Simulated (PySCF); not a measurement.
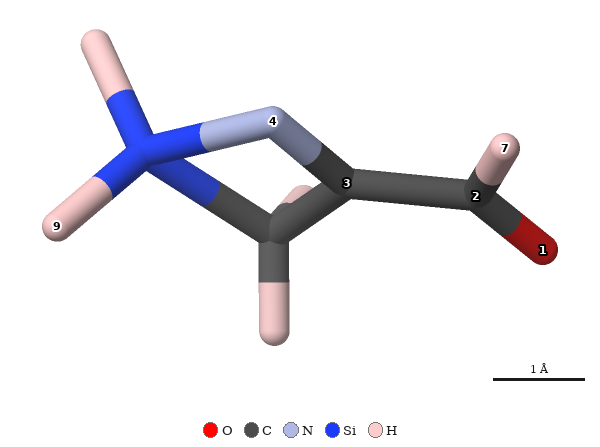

*The structure as given in the input (stick view, seen at a tilt; atoms are numbered from 1 in the order of the input).*

Bond lengths as drawn: C–C 1.46 to 1.50 Å, C–H 1.07 to 1.10 Å, C–N 1.32 Å, C–O 1.20 Å, C–Si 1.92 Å, H–Si 1.46 Å and N–Si 1.76 Å.

Geometry relaxation of C₃H₅NOSi

- system: C₃H₅NOSi, SMILES O=CC1=N[SiH2]C1
- method: PBE0-D3(BJ)/def2-SVP geometry optimisation, gas phase (PySCF 2.14.0)

It belongs to a series of runs on one base structure; here: ring closed by a new C-C bond.

**Output**
```
step   0  E = -536.07093195  max force = 0.061144
step   1  E = -536.07526405  max force = 0.025407
step   2  E = -536.07809297  max force = 0.010458
step   3  E = -536.07836532  max force = 0.014375
step   4  E = -536.07944891  max force = 0.006271
step   5  E = -536.07984691  max force = 0.001550
step   6  E = -536.07997238  max force = 0.001715
step   7  E = -536.08007257  max force = 0.001546
step   8  E = -536.08012532  max force = 0.000549
step   9  E = -536.08014805  max force = 0.000818
step  10  E = -536.08016771  max force = 0.000823
step  11  E = -536.08017847  max force = 0.000306
optimisation converged
```

**Trajectory as extended XYZ (Å, eV, eV/Å), 12 frames, from step=0 to step=11**
```
11
Properties=species:S:1:pos:R:3:forces:R:3 step=0 energy=-14587.23306
O    -2.5163   -0.9311   -0.6266   -0.3253  -0.2997  -0.5861
C    -1.9939   -0.3644    0.2882   -0.1989   0.0224   0.3775
C    -0.5736   -0.0277    0.3218    3.1442   1.2950   1.2750
N     0.0251    0.5600    1.3359   -2.4629  -0.2971   0.5761
Si    1.6150    0.5613    0.5727   -0.8939  -0.6151  -0.8857
C     0.4755   -0.2754   -0.7243    0.1395  -0.6321  -0.0597
H    -2.5196   -0.0594    1.2070   -0.3877   0.1373   0.3994
H     2.5776   -0.2915    1.2630    0.5131  -0.2051   0.2319
H     2.0763    1.9118    0.2780    0.4006   0.5109  -0.0988
H     0.2664    0.2307   -1.6471   -0.0775   0.3999  -1.0042
H     0.6055   -1.3400   -0.9296    0.1488  -0.3163  -0.2253
11
Properties=species:S:1:pos:R:3:forces:R:3 step=1 energy=-14587.35095
O    -2.2700   -1.5099   -0.3844    0.1811   0.1623   0.3642
C    -1.8116   -0.8303    0.5002   -0.0314  -0.4152  -0.4646
C    -0.4522   -0.1895    0.4285   -1.3065   0.0735  -0.7405
N    -0.2176    0.7821    1.2273    0.8831   0.3762   0.4827
Si    1.3635    1.0121    0.3577    0.3027  -0.4410   0.4624
C     0.5330   -0.3223   -0.7119    0.1038   0.0185  -0.0376
H    -2.3855   -0.5286    1.4112    0.0257  -0.0590   0.0096
H     2.5282    0.4612    1.1253   -0.1078   0.1724   0.0239
H     1.6731    2.3927   -0.0749   -0.0462   0.1388  -0.2380
H     0.1353    0.0430   -1.6742   -0.1767  -0.1019   0.1227
H     0.9424   -1.3311   -0.8664    0.1721   0.0752   0.0152
11
Properties=species:S:1:pos:R:3:forces:R:3 step=2 energy=-14587.42792
O    -2.2112   -1.5688   -0.4089    0.2425   0.0881   0.0366
C    -1.8272   -0.8398    0.4662   -0.0549   0.2492   0.5232
C    -0.5158   -0.1048    0.4349    0.4960   0.3368  -0.5378
N    -0.1583    0.8278    1.2588   -0.4629  -0.3558   0.1705
Si    1.4080    1.0020    0.3627   -0.0453  -0.3559   0.1467
C     0.4919   -0.2904   -0.6849   -0.0132   0.0567  -0.2415
H    -2.4219   -0.6191    1.3862   -0.1057  -0.0263  -0.0026
H     2.5590    0.4553    1.1395   -0.0045   0.0841   0.0206
H     1.7461    2.3609   -0.1459   -0.0972  -0.0054  -0.0598
H     0.0819    0.0630   -1.6440    0.0308  -0.0578  -0.0696
H     0.8861   -1.3069   -0.8260    0.0143  -0.0136   0.0137
11
Properties=species:S:1:pos:R:3:forces:R:3 step=3 energy=-14587.43534
O    -2.1300   -1.5606   -0.3851   -0.6931  -0.4425  -0.0415
C    -1.8321   -0.8105    0.5016    0.7392   0.1379  -0.3292
C    -0.5286   -0.0788    0.3956    0.1713   0.3215   0.7076
N    -0.1648    0.8089    1.2643   -0.0227  -0.1112  -0.1970
Si    1.4017    0.9754    0.3716   -0.0200  -0.0087   0.0424
C     0.4876   -0.2885   -0.7148   -0.1709   0.2008  -0.0672
H    -2.4357   -0.6152    1.4226   -0.0311   0.0021  -0.1133
H     2.5426    0.4563    1.1737    0.0714  -0.0040  -0.0147
H     1.7292    2.3323   -0.1608   -0.0628  -0.0502   0.0047
H     0.0861    0.0657   -1.6768    0.1142  -0.0116  -0.0811
H     0.8824   -1.3055   -0.8534   -0.0955  -0.0341   0.0893
11
Properties=species:S:1:pos:R:3:forces:R:3 step=4 energy=-14587.46482
O    -2.1800   -1.5785   -0.3646   -0.2207  -0.1264   0.0217
C    -1.8270   -0.8143    0.4923    0.2640  -0.0185  -0.1464
C    -0.5237   -0.0812    0.3886    0.0611   0.0252   0.3225
N    -0.1691    0.8034    1.2606   -0.0033  -0.0519  -0.1187
Si    1.4004    0.9763    0.3750    0.0256  -0.0071   0.0322
C     0.4950   -0.2861   -0.7196   -0.1288   0.2119  -0.0752
H    -2.4122   -0.6009    1.4206   -0.0155   0.0475  -0.0483
H     2.5402    0.4589    1.1809    0.0593  -0.0003  -0.0182
H     1.7253    2.3346   -0.1533   -0.0613  -0.0356   0.0047
H     0.0977    0.0694   -1.6832    0.1089  -0.0075  -0.0655
H     0.8917   -1.3022   -0.8588   -0.0892  -0.0373   0.0913
11
Properties=species:S:1:pos:R:3:forces:R:3 step=5 energy=-14587.47565
O    -2.1961   -1.6019   -0.3399    0.0275  -0.0171   0.0458
C    -1.8205   -0.8233    0.4955   -0.0345   0.0463  -0.0441
C    -0.5188   -0.0885    0.3936    0.0432  -0.0243  -0.0300
N    -0.1643    0.7968    1.2617   -0.0059  -0.0184   0.0554
Si    1.4032    0.9755    0.3734    0.0311  -0.0498   0.0357
C     0.4922   -0.2797   -0.7224   -0.0541   0.0797  -0.0733
H    -2.4103   -0.5701    1.4104   -0.0034   0.0039   0.0092
H     2.5544    0.4580    1.1666    0.0143   0.0165  -0.0230
H     1.7146    2.3346   -0.1530   -0.0407   0.0099  -0.0048
H     0.1075    0.0788   -1.6906    0.0475  -0.0171  -0.0131
H     0.8767   -1.3009   -0.8565   -0.0251  -0.0297   0.0423
11
Properties=species:S:1:pos:R:3:forces:R:3 step=6 energy=-14587.47907
O    -2.2011   -1.6236   -0.3055    0.0713   0.0260  -0.0367
C    -1.8214   -0.8150    0.4985   -0.0882  -0.0524   0.0657
C    -0.5170   -0.0880    0.3878   -0.0567  -0.0260  -0.0664
N    -0.1564    0.7813    1.2691    0.0474   0.0051   0.0167
Si    1.4053    0.9687    0.3728    0.0508  -0.0327   0.0274
C     0.4904   -0.2769   -0.7313   -0.0210   0.0441  -0.0216
H    -2.4073   -0.5399    1.4099   -0.0001   0.0362   0.0053
H     2.5683    0.4591    1.1532    0.0158   0.0105  -0.0228
H     1.6957    2.3325   -0.1528   -0.0269   0.0138   0.0020
H     0.1180    0.0843   -1.7029    0.0103  -0.0161  -0.0004
H     0.8640   -1.3032   -0.8603   -0.0026  -0.0085   0.0308
11
Properties=species:S:1:pos:R:3:forces:R:3 step=7 energy=-14587.48179
O    -2.1965   -1.6274   -0.2930    0.0508   0.0220  -0.0081
C    -1.8237   -0.8092    0.5047   -0.0795   0.0119   0.0250
C    -0.5155   -0.0886    0.3935   -0.0129  -0.0098  -0.0334
N    -0.1379    0.7653    1.2834    0.0085   0.0024   0.0052
Si    1.4121    0.9619    0.3690    0.0292  -0.0383   0.0203
C     0.4847   -0.2776   -0.7315   -0.0059   0.0096  -0.0167
H    -2.4195   -0.5124    1.4031    0.0073  -0.0039   0.0080
H     2.5951    0.4613    1.1244    0.0129   0.0088  -0.0151
H     1.6746    2.3318   -0.1557   -0.0136   0.0096   0.0043
H     0.1164    0.0824   -1.7046   -0.0143  -0.0206  -0.0041
H     0.8488   -1.3084   -0.8548    0.0174   0.0081   0.0144
11
Properties=species:S:1:pos:R:3:forces:R:3 step=8 energy=-14587.48323
O    -2.1969   -1.6172   -0.2871   -0.0073   0.0155  -0.0007
C    -1.8295   -0.7962    0.5100    0.0023   0.0093   0.0085
C    -0.5141   -0.0876    0.4001    0.0128   0.0124   0.0025
N    -0.1187    0.7521    1.2960   -0.0144  -0.0007  -0.0004
Si    1.4201    0.9536    0.3635    0.0042  -0.0282   0.0101
C     0.4789   -0.2815   -0.7306   -0.0079   0.0090  -0.0175
H    -2.4281   -0.4933    1.4045   -0.0001  -0.0094   0.0000
H     2.6230    0.4626    1.0932    0.0071   0.0044  -0.0078
H     1.6563    2.3292   -0.1593   -0.0018   0.0020   0.0029
H     0.1085    0.0724   -1.7050   -0.0145  -0.0209  -0.0052
H     0.8389   -1.3146   -0.8470    0.0196   0.0066   0.0077
11
Properties=species:S:1:pos:R:3:forces:R:3 step=9 energy=-14587.48385
O    -2.2086   -1.5963   -0.2856   -0.0289  -0.0099   0.0007
C    -1.8332   -0.7846    0.5171    0.0216   0.0279  -0.0271
C    -0.5114   -0.0881    0.4052    0.0135  -0.0087   0.0421
N    -0.1040    0.7424    1.3043   -0.0037   0.0024  -0.0128
Si    1.4258    0.9466    0.3574   -0.0075  -0.0030  -0.0014
C     0.4753   -0.2872   -0.7306   -0.0134   0.0228  -0.0106
H    -2.4285   -0.4807    1.4132    0.0060  -0.0125   0.0062
H     2.6430    0.4636    1.0683    0.0035  -0.0018  -0.0023
H     1.6438    2.3260   -0.1641    0.0049  -0.0038   0.0002
H     0.0993    0.0581   -1.7059   -0.0048  -0.0152  -0.0044
H     0.8371   -1.3204   -0.8408    0.0088   0.0018   0.0096
11
Properties=species:S:1:pos:R:3:forces:R:3 step=10 energy=-14587.48438
O    -2.2266   -1.5686   -0.2857   -0.0283   0.0013   0.0043
C    -1.8376   -0.7708    0.5246    0.0423  -0.0044  -0.0060
C    -0.5078   -0.0894    0.4130    0.0140   0.0025   0.0120
N    -0.0881    0.7362    1.3108   -0.0073  -0.0025   0.0032
Si    1.4317    0.9410    0.3475   -0.0142   0.0059  -0.0055
C     0.4703   -0.2939   -0.7293   -0.0100   0.0174  -0.0109
H    -2.4229   -0.4736    1.4294   -0.0028  -0.0011   0.0003
H     2.6626    0.4637    1.0388   -0.0028  -0.0035   0.0033
H     1.6354    2.3223   -0.1742    0.0061  -0.0043  -0.0045
H     0.0864    0.0394   -1.7057    0.0018  -0.0085  -0.0020
H     0.8352   -1.3270   -0.8310    0.0011  -0.0029   0.0058
11
Properties=species:S:1:pos:R:3:forces:R:3 step=11 energy=-14587.48467
O    -2.2406   -1.5525   -0.2819   -0.0073  -0.0075   0.0014
C    -1.8372   -0.7661    0.5324    0.0085   0.0027  -0.0084
C    -0.5052   -0.0904    0.4157   -0.0012  -0.0099   0.0093
N    -0.0817    0.7351    1.3115    0.0070  -0.0007  -0.0009
Si    1.4330    0.9396    0.3402   -0.0067   0.0157  -0.0080
C     0.4677   -0.2973   -0.7305   -0.0041   0.0117  -0.0012
H    -2.4138   -0.4721    1.4439    0.0032  -0.0003   0.0045
H     2.6679    0.4643    1.0258   -0.0031  -0.0040   0.0029
H     1.6336    2.3203   -0.1841    0.0041  -0.0027  -0.0041
H     0.0791    0.0282   -1.7076    0.0038  -0.0015   0.0004
H     0.8357   -1.3299   -0.8269   -0.0043  -0.0037   0.0042
```

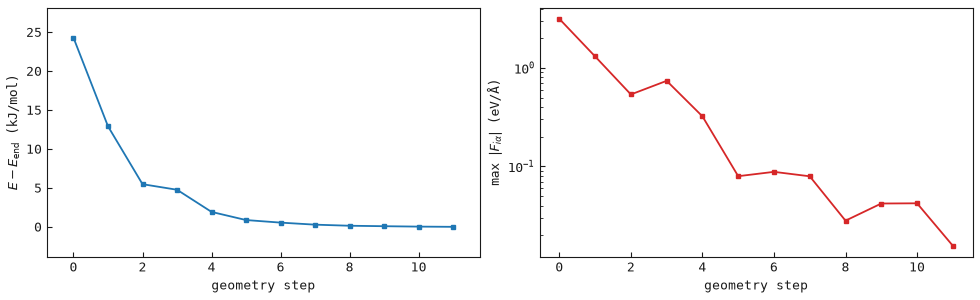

*Progress of the relaxation, step by step (steps are counted from 0).*

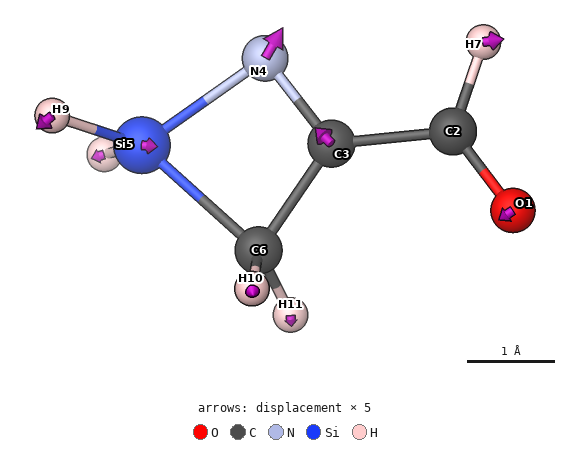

*The starting structure with the displacements as pink arrows, magnified 5 times (ball-and-stick view, seen at a tilt). The two geometries are laid on each other by the best rigid fit.*

Over 11 geometry steps the energy falls by 24.3 kJ/mol. Largest force component: 3.1 eV/Å at the start, 0.016 eV/Å at the end. The largest move after the best rigid fit is that of N4, 0.085 Å. By element the largest moves are N 0.085 Å, C 0.061 Å, H 0.053 Å, O 0.043 Å, Si 0.040 Å. Among the contacts that change: N4–Si5 1.764 → 1.811 Å, C2–C3 1.460 → 1.498 Å, Si5–H8 1.460 → 1.490 Å, C6–H10 1.073 → 1.101 Å. Among the angles that change: N4–C3–C6 107.0° → 113.7°, C3–N4–Si5 94.4° → 88.5°, H8–Si5–H9 115.4° → 110.2°. (Atoms are counted from 1 in the order of the input.)

The run was set up as follows.

**Input**
```
{"job": {"xc": "PBE0", "basis": "def2-SVP", "d3": "d3bj", "grid": 1, "shake": 0.01, "kind": "geom"}, "charge": 0, "multiplicity": 1}
O     -2.516300    -0.931100    -0.626630
C     -1.993890    -0.364440     0.288190
C     -0.573580    -0.027740     0.321800
N      0.025110     0.559960     1.335940
Si     1.615020     0.561320     0.572680
C      0.475530    -0.275370    -0.724260
H     -2.519570    -0.059420     1.207030
H      2.577550    -0.291490     1.263000
H      2.076300     1.911800     0.278030
H      0.266390     0.230690    -1.647060
H      0.605530    -1.340050    -0.929590
```

The first line tells a small driver script what to run in PySCF; the rest is the geometry in Å.

Launched with:
```bash
OMP_NUM_THREADS=1 python <driver script> task.json out
```

**Summary**

- outcome: converged
- total energy: −536.080178 hartree
- dipole moment: 2.19 D
- point group: Cs
- hardware: 1 CPU thread, shared host
- wall time: 58 s
- peak memory: 0.48 GiB

Hardware: one thread of AMD EPYC 7R43. The machine was shared with other jobs.
